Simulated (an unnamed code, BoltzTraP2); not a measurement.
# Na3SeF (invented, antiperovskite type): band edges, effective masses and transport, part 2 of 3

Aim: where do the bands of Na3SeF (invented, antiperovskite type) have their extrema, how heavy are electrons and holes, and what Seebeck coefficient follows?

unnamed code; DFT LDA, scalar-relativistic, plane waves, PAW.

So far, gap on the ground-state mesh (eV): step 2 (a first look on a coarse mesh) 1.52; step 3 (relaxing cell and atoms, k-mesh 6×6×6, smearing width 0.02 eV) 2.33. The relaxed cell has a = 5.242 Å (conventional setting).

## (5) Tighter thresholds

The runs that follow take small differences, which need a base closer to rest than an ordinary relaxation gives.

input.yaml

```yaml
crystal:
  lattice:
    - [5.2419783621, 0.0, 0.0]
    - [0.0, 5.2419783621, 0.0]
    - [0.0, 0.0, 5.2419783621]
  atoms:
    - { symbol: F, position: [0.0, 0.0, 0.0] }
    - { symbol: Se, position: [0.5, 0.5, 0.5] }
    - { symbol: Na, position: [0.5, 0.5, 0.0] }
    - { symbol: Na, position: [0.5, 0.0, 0.5] }
    - { symbol: Na, position: [0.0, 0.5, 0.5] }
kpoints:
  mp_grid: { grid: [6, 6, 6] }
hamiltonian:
  xc: lda
scf:
  occupations: { method: fixed }
output:
  forces: true
  stress: true
  eigenvalues: true
  write_density: true
  write_potential: true
  elf: true
  volumetric_format: npy
relax:
  adjacent_minimum: "off"
  f_tol: 0.001
  max_steps: 60
  cell: { stress_tol: 0.01 }
```

Started as:

```console
$ dft run input.yaml --threads 4 --pin off --max-ram 9216MiB --backend cpu --events-out ev --progress --plain --runs-dir out
```

Numbers of over 12 decimals in the logs are rounded to 6 here.

The log of the run:

```text
[...]
Crystal: 5 atoms, lattice volume = 144.041 Å³
Basis set: ecut = 420 eV, 2801 PW (Γ)
Bands: 30, of which v1, the nominal top of the filled ones, is band 25 counted from 1 (24 counted from 0)
Symmetry: 48 space group operations
[...]
k-points: 20 of 216
[...]
SCF iter   1: F=—  HF=-10579.866314 eV  |F-HF|=—  |Δ(HF+E_count)|=         —  Δρ=1.15e-2  dr2=1.70e-1  ethr=1.77e-3  ⟨swp⟩=5.0  Hψ=2365  notcnv=0  defer=51
[...]
SCF iter   8: F=-10579.821442 eV  HF=-10579.821442 eV  |F-HF|=2.15e-8  |Δ(HF+E_count)|=   2.42e-7  Δρ=4.55e-6  dr2=2.92e-8  ethr=2.00e-10  ⟨swp⟩=13.2  Hψ=4658  notcnv=0
SCF 1 converged in 8 iterations: F = -10579.821442 eV  dr2 = 2.92e-8
  Residual-converged pass: ⟨swp⟩=1.0  Hψ=680  notcnv=0  max |occ|·‖R‖ = 7.0e-9 eV (tolerance 1.0e-8 eV)  dr2=2.92e-8  dr2_onsite=4.31e-9  max |Δocc| = 0.0e0
[...]
relax step   1: F+E_penalty+E_count = -10579.82144242 eV  Δ(F+E_penalty+E_count) = +0.000e0 eV  max|allowed force component| = 3.438e-29 eV/Å  Δτ_max = 0.0000 Å  P = +0.003 GPa  Ω = 144.041 Å³  (8 SCF iters, dr2 threshold 1.00e-7 eV, accepted)
[...]
SCF iter   6: F=-10579.821442 eV  HF=-10579.821442 eV  |F-HF|=0.00e0  |Δ(HF+E_count)|=  1.27e-11  Δρ=2.37e-8  dr2=8.21e-13  ethr=1.00e-12  ⟨swp⟩=10.7  Hψ=3020  notcnv=0
SCF 2 converged in 6 iterations: F = -10579.821442 eV  dr2 = 8.21e-13
relax step   2: F+E_penalty+E_count = -10579.82144244 eV  Δ(F+E_penalty+E_count) = -1.918e-8 eV  max|allowed force component| = 3.726e-29 eV/Å  Δτ_max = 0.0000 Å  P = +0.003 GPa  Ω = 144.041 Å³  stress off target by 3.06e-3 GPa  SCF on the basis re-selected at this cell (its energy is not comparable with the rows above)  (6 SCF iters)
[...]
SCF converged after 6 iterations
Free energy (F): -10579.821442 eV
[...]
Internal energy: -10579.821442 eV  (E = F + TS)
E sigma→0 (E₀):  -10579.821442 eV
Fermi energy:    -0.051898 eV
[...]
--- Stress (GPa, compression-positive) ---
        0.003061       0.000000       0.000000
        0.000000       0.003061       0.000000
        0.000000       0.000000       0.003061
  P = ⅓ Tr σ = 0.0031 GPa (0.031 kbar)
--- Band table (eV; the first three rows and the last of 20) ---
  k-point 0: bands = [... 21 lower, -0.5458, -0.0519, -0.0519, -0.0519, 2.2807, 5.7082, 5.7082, 8.4823, ... 1 higher]
  k-point 1: bands = [... 21 lower, -0.5113, -0.1958, -0.0809, -0.0809, 2.6230, 5.7331, 5.8619, 7.6854, ... 1 higher]
  k-point 2: bands = [... 21 lower, -0.4190, -0.3467, -0.1612, -0.1612, 3.3600, 5.3659, 6.3169, 7.0956, ... 1 higher]
  k-point 19: bands = [... 21 lower, -0.9016, -0.3468, -0.3468, -0.3468, 5.0155, 5.0155, 5.0155, 7.5410, ... 1 higher]
--- Relaxed structure (1 steps of the walk, 1 accepted, 1 SCFs on fresh bases) ---
[...]
cell:  # Å, volume = 144.0408 Å³
    - [5.2419783621, 0.0, 0.0]
    - [0.0, 5.2419783621, 0.0]
    - [0.0, 0.0, 5.2419783621]
  atoms:
    - { symbol: F, position: [0.0, 0.0, 0.0] }
    - { symbol: Se, position: [0.5, 0.5, 0.5] }
    - { symbol: Na, position: [0.5, 0.5, 0.0] }
    - { symbol: Na, position: [0.5, 0.0, 0.5] }
    - { symbol: Na, position: [0.0, 0.5, 0.5] }
```

Run time: 2.6 s. Hardware: 4 threads of Arm Neoverse V2, shared host; peak memory 0.45 GiB; 9.3 s of CPU time.

Little changed from the start: no atom moved by 0.005 Å and no cell edge by 0.1 %.

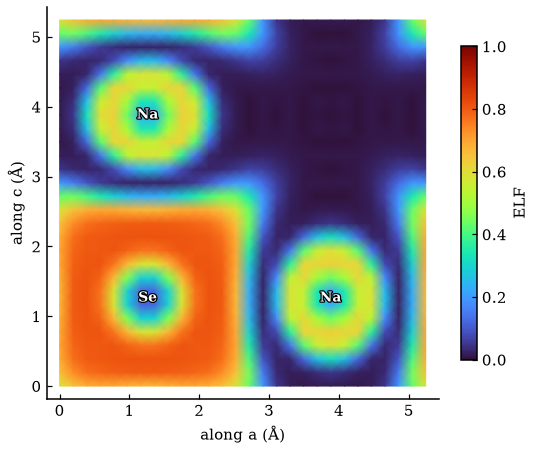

ELF in the ac plane at fractional y = 0.500, with atoms of Se and Na within 0.2 Å of it. It is the smooth field of the valence electrons, not physical close to the nuclei. The map starts off the cell's origin, so that atoms lie inside it.

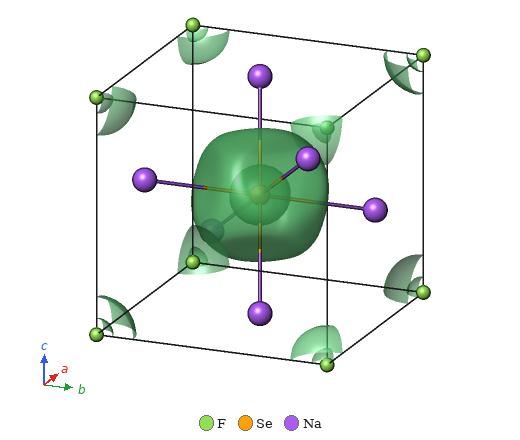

Surface of ELF = 0.73.

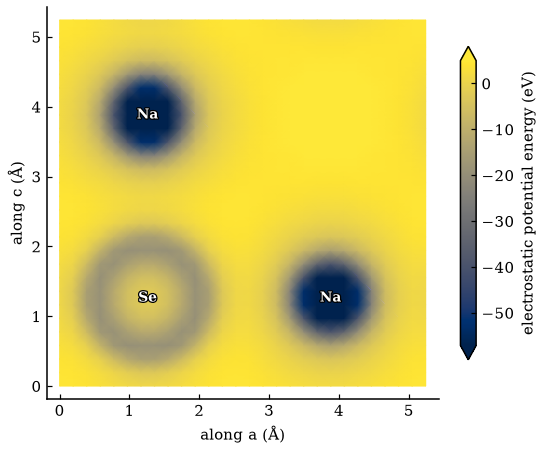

Electrostatic potential energy in the ac plane at fractional y = 0.500, with atoms of Se and Na within 0.2 Å of it. With pseudopotentials it is smooth inside the atoms' cores, unlike the true potential. The map starts off the cell's origin, so that atoms lie inside it.

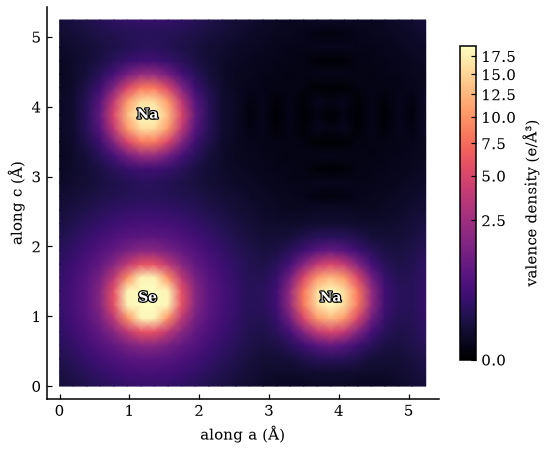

Valence density in the ac plane at fractional y = 0.500, with atoms of Se and Na within 0.2 Å of it. It is the smooth field of the valence electrons, not physical close to the nuclei. The map starts off the cell's origin, so that atoms lie inside it. The colour scale is stretched toward low values.

## (6) Band mesh and path

A mesh of 10×10×10 points at fixed density shows where the extrema lie and feeds the interpolation.

input.yaml, the sections that differ from step 5:

```yaml
kpoints:
  mp_grid: { grid: [6, 6, 6] }
  band_path:
    path:
      - [[0.0, 0.0, 0.0], [0.0, 0.5, 0.0], [0.5, 0.5, 0.0], [0.0, 0.0, 0.0], [0.5, 0.5, 0.5], [0.0, 0.5, 0.0]]
      - [[0.5, 0.5, 0.5], [0.5, 0.5, 0.0]]
    npoints: 8
scf:
  occupations: { method: gaussian, width: 0.01 }
  n_extra_bands: 11
output:
  eigenvalues: true
  boltztrap: { nscf_kmesh: [10, 10, 10] }
checkpoint:
  read: start.run
  write: ck
  compress: false
  write_wavefunctions: false
  write_every: 100000
# crystal, hamiltonian: as in step 5
# relax: removed
```

The log of the run:

```text
[...]
Crystal: 5 atoms, lattice volume = 144.041 Å³
Basis set: ecut = 420 eV, 2801 PW (Γ)
Bands: 36, of which v1, the nominal top of the filled ones, is band 25 counted from 1 (24 counted from 0)
Symmetry: 48 space group operations
[...]
k-points: 20 of 216
[...]
Stability of the state it starts from, as read at its close in the unpolarized treatment: not read negative (Ritz values of 1 − χ₀K, real part plus size of imaginary part, from 1.0 to 3.1, by its mixing steps under the symmetry group of the SCF that read it)
[...]
SCF iter   1: F=—  HF=-10579.821442 eV  |F-HF|=—  |Δ(HF+E_count)|=         —  Δρ=2.06e-7  dr2=4.06e-11  ethr=2.23e-8  ⟨swp⟩=4.2  Hψ=5390  notcnv=0
eigensolver tolerance schedule: the retry pair's looser diagonalisation over-reported the residual by 274919.11 of it (diagonalisation noise at an unbounded share of the residual, at the tolerance the schedule requests for it); recorded, not acted on — ethr = c·dr2/N_el stays at c = 1.0e-1
[...]
SCF iter   2: F=-10579.821442 eV  HF=-10579.821442 eV  |F-HF|=1.46e-11  |Δ(HF+E_count)|=   3.06e-8  Δρ=1.27e-7  dr2=1.53e-11  ethr=1.00e-12  ⟨swp⟩=6.5  Hψ=2412  notcnv=0
SCF 1 converged in 2 iterations: F = -10579.821442 eV  dr2 = 1.53e-11
[...]
NSCF: frozen V_eff on 50 k-points
[...]
SCF converged after 2 iterations
Free energy (F): -10579.821442 eV
[...]
Internal energy: -10579.821442 eV  (E = F + TS)
E sigma→0 (E₀):  -10579.821442 eV
Fermi energy:    1.114420 eV
[...]
--- Band table (eV; the first three rows and the last of 20) ---
  k-point 0: bands = [... 21 lower, -0.5458, -0.0519, -0.0519, -0.0519, 2.2807, 5.7082, 5.7082, 8.4823, ... 7 higher]
  k-point 1: bands = [... 21 lower, -0.5113, -0.1958, -0.0809, -0.0809, 2.6230, 5.7331, 5.8619, 7.6854, ... 7 higher]
  k-point 2: bands = [... 21 lower, -0.4190, -0.3467, -0.1612, -0.1612, 3.3600, 5.3659, 6.3169, 7.0956, ... 7 higher]
  k-point 19: bands = [... 21 lower, -0.9016, -0.3468, -0.3468, -0.3468, 5.0155, 5.0155, 5.0155, 7.5410, ... 7 higher]
```

It took 3.8 s on 4 threads; peak memory 0.43 GiB.

Electronic bands along the path, in eV, zero at the Fermi level of the run; v1 is the highest filled band, c1 the lowest empty one:

| point | v4 | v3 | v2 | v1 | c1 | c2 | c3 | c4 |
| --- | --- | --- | --- | --- | --- | --- | --- | --- |
| Γ | -1.66 | -1.17 | -1.17 | -1.17 | 1.17 | 4.59 | 4.59 | 7.37 |
| X | -1.44 | -1.44 | -1.36 | -1.36 | 2.84 | 3.71 | 5.77 | 5.77 |
| M | -1.40 | -1.35 | -1.24 | -1.24 | 3.10 | 4.19 | 4.97 | 4.97 |
| Γ | -1.66 | -1.17 | -1.17 | -1.17 | 1.17 | 4.59 | 4.59 | 7.37 |
| R | -2.02 | -1.46 | -1.46 | -1.46 | 3.90 | 3.90 | 3.90 | 6.43 |
| X | -1.44 | -1.44 | -1.36 | -1.36 | 2.84 | 3.71 | 5.77 | 5.77 |
| jump to R | -2.02 | -1.46 | -1.46 | -1.46 | 3.90 | 3.90 | 3.90 | 6.43 |
| M | -1.40 | -1.35 | -1.24 | -1.24 | 3.10 | 4.19 | 4.97 | 4.97 |

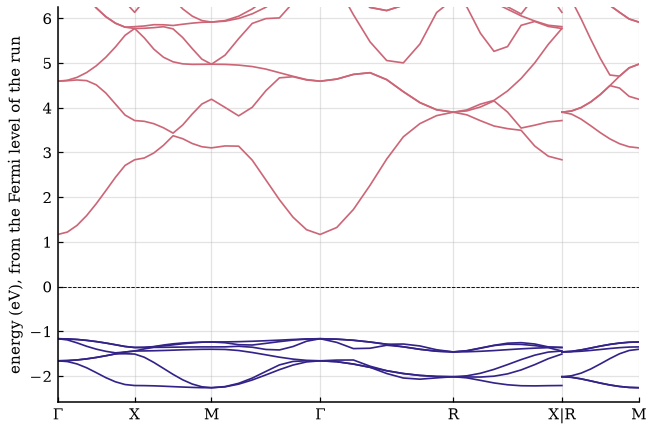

Electronic bands along the path; lines of filled and empty bands in two colours.

On this path the gap is direct, 2.33 eV, with the valence top at Γ and the conduction bottom at Γ.

## (7) Effective masses

Central differences along 13 directions give the curvature at each extremum. Two step lengths are used, which the caption names.

input.yaml, the sections that differ from step 6:

```yaml
kpoints:
  mp_grid: { grid: [6, 6, 6] }
output:
  eigenvalues: true
  eigenstates:
    kpoints:
      - [0.0, 0.0, 0.0]
      - [0.006674294, 0.0, 0.0]
      - [0.0, 0.006674294, 0.0]
      - [0.0, 0.0, 0.006674294]
      - [0.004719439, 0.004719439, 0.0]
      - [0.004719439, -0.004719439, 0.0]
      - [0.004719439, 0.0, 0.004719439]
      - [0.004719439, 0.0, -0.004719439]
      [... 98 more points cut here ...]
# crystal, hamiltonian, scf, checkpoint: as in step 6
```

The log of the run:

```text
[...]
Crystal: 5 atoms, lattice volume = 144.041 Å³
Basis set: ecut = 420 eV, 2801 PW (Γ)
Bands: 36, of which v1, the nominal top of the filled ones, is band 25 counted from 1 (24 counted from 0)
Symmetry: 48 space group operations
[...]
k-points: 20 of 216
[...]
SCF iter   2: F=-10579.821442 eV  HF=-10579.821442 eV  |F-HF|=1.46e-11  |Δ(HF+E_count)|=   3.06e-8  Δρ=1.27e-7  dr2=1.53e-11  ethr=1.00e-12  ⟨swp⟩=6.5  Hψ=2412  notcnv=0
SCF 1 converged in 2 iterations: F = -10579.821442 eV  dr2 = 1.53e-11
[...]
SCF converged after 2 iterations
Free energy (F): -10579.821442 eV
[...]
Internal energy: -10579.821442 eV  (E = F + TS)
E sigma→0 (E₀):  -10579.821442 eV
Fermi energy:    1.114420 eV
[...]
--- Band table (eV; the first three rows and the last of 20) ---
  k-point 0: bands = [... 21 lower, -0.5458, -0.0519, -0.0519, -0.0519, 2.2807, 5.7082, 5.7082, 8.4823, ... 7 higher]
  k-point 1: bands = [... 21 lower, -0.5113, -0.1958, -0.0809, -0.0809, 2.6230, 5.7331, 5.8619, 7.6854, ... 7 higher]
  k-point 2: bands = [... 21 lower, -0.4190, -0.3467, -0.1612, -0.1612, 3.3600, 5.3659, 6.3169, 7.0956, ... 7 higher]
  k-point 19: bands = [... 21 lower, -0.9016, -0.3468, -0.3468, -0.3468, 5.0155, 5.0155, 5.0155, 7.5410, ... 7 higher]
```

Wall time 4.7 s (4 threads); peak memory 0.53 GiB.

Numbers from this step:

```yaml
gap: 2.333 eV
least_direct_gap_at_the_extrema: 2.333 eV
```

Principal masses from central differences at 0.008 and 0.03 1/Å; none where several bands meet, where no mass tensor could be fitted or where the gap at the point is too small for a parabola. Band extrema:

| band | point | k1 | k2 | k3 | valleys in the zone | degeneracy | E - E_VBM (eV) | direct gap there (eV) | m1 (m_e) | m2 (m_e) | m3 (m_e) | DOS mass of one valley (m_e) | conductivity mass (m_e) | non-parabolicity (1/eV) |
| --- | --- | --- | --- | --- | --- | --- | --- | --- | --- | --- | --- | --- | --- | --- |
| conduction | Γ | 0 | 0 | 0 | 1 | 1 | 2.333 | 2.333 | 0.392 | 0.392 | 0.392 | 0.392 | 0.392 | - |
| valence | Γ | 0 | 0 | 0 | 1 | 3 | 0 | 2.333 | - | - | - | - | - | - |

Cartesian directions of the cell. Directional masses, by row:

| band | point | branch from the edge | offset from the edge (eV) | m along 100 (m_e) | m along 010 (m_e) | m along 001 (m_e) | m along 110 (m_e) | m along 101 (m_e) | m along 011 (m_e) | m along 111 (m_e) |
| --- | --- | --- | --- | --- | --- | --- | --- | --- | --- | --- |
| conduction | Γ | 1 | 0 | 0.392 | 0.392 | 0.392 | 0.392 | 0.392 | 0.392 | 0.392 |
| valence | Γ | 1 | 0 | 4.89 | 4.89 | 4.89 | 7.99 | 7.99 | 7.99 | 6.84 |
| valence | Γ | 2 | 0 | 4.89 | 4.89 | 4.89 | 4.7 | 4.7 | 4.7 | 6.84 |
| valence | Γ | 3 | 0 | 0.739 | 0.739 | 0.739 | 0.693 | 0.693 | 0.693 | 0.688 |

Band alignment, in eV, zero at the valence-band maximum:

|  | energy (eV) |
| --- | --- |
| conduction Γ | 2.33 |
| valence Γ | 0.00 |
| valence Γ | 0.00 |
| valence Γ | 0.00 |

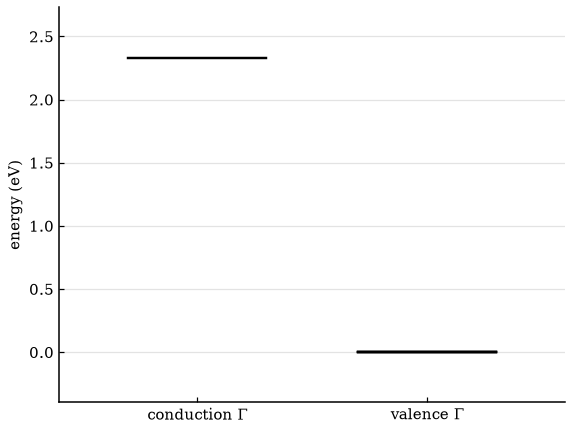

Band alignment.

The refined gap is 2.333 eV, within a few meV of the value on the ground-state mesh. The valence top is threefold here, which spin–orbit coupling would split.

(Continued in part 3 of 3.)

[Launcher and loader lines and one remark on files are left out of these logs.]

[Logs are printed without paths, hosts, clocks, repeated set-up lines and the standing remarks that a program may print on its own settings, such as how far it seeks lower states.]

[Hosts, paths, dates, database ids (printed as entryN), source tags and the programs' standing remarks are cut or masked in the printed files.]
